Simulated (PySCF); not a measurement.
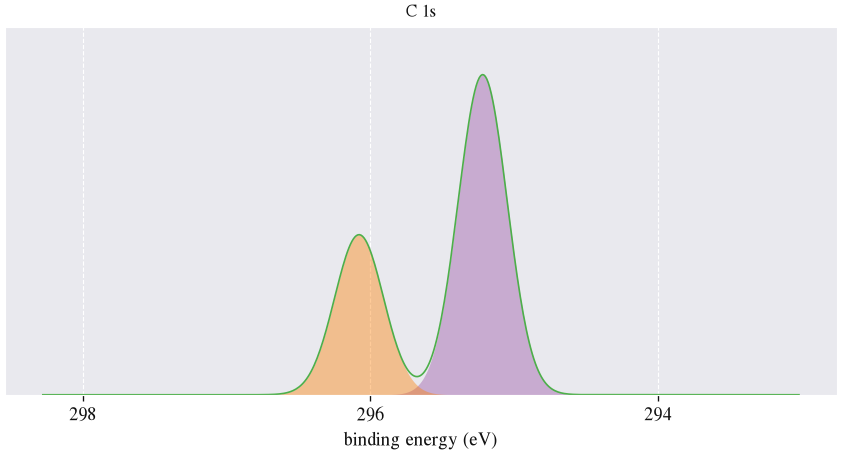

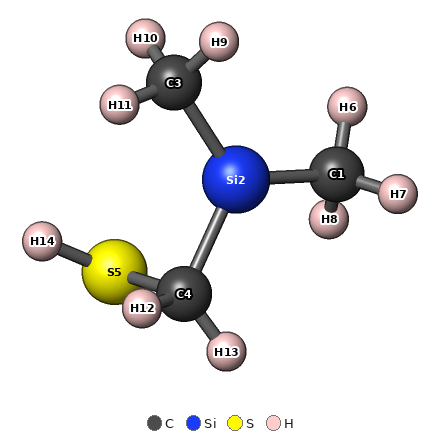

Simulated XPS of C₃H₉SSi⁺, SMILES C[Si+](C)CS. Vertical core-electron binding energies by ΔSCF (SCAN, pcX-2 on the ionised atom, pcseg-1 elsewhere, spin-free X2C; PySCF, at a GFN2-xTB geometry (no frequency check)), gas phase, against the vacuum level. One atom of each kind was ionised; within a panel, areas follow the number of like atoms, Gaussians of 0.4 eV full width. Only the regions named are shown.

Q: Which atoms give which peak?

A:
```
level   atoms  binding energy (eV)
 C 1s      C4                296.1
 C 1s  C1, C3                295.2
```

Q: How large is the chemical shift across the C 1s region?

A: 0.9 eV, from C1, C3 at 295.2 eV to C4 at 296.1 eV.

Caveats: one conformer of a flexible molecule; the tight-binding geometry is rougher than a DFT one and adds to the error.

Cost: the PySCF run behind this (14 atoms in its input) took 1.8 min of wall time on one thread of Arm Neoverse N1, with a peak memory of 0.59 GiB. The host was shared with other jobs.
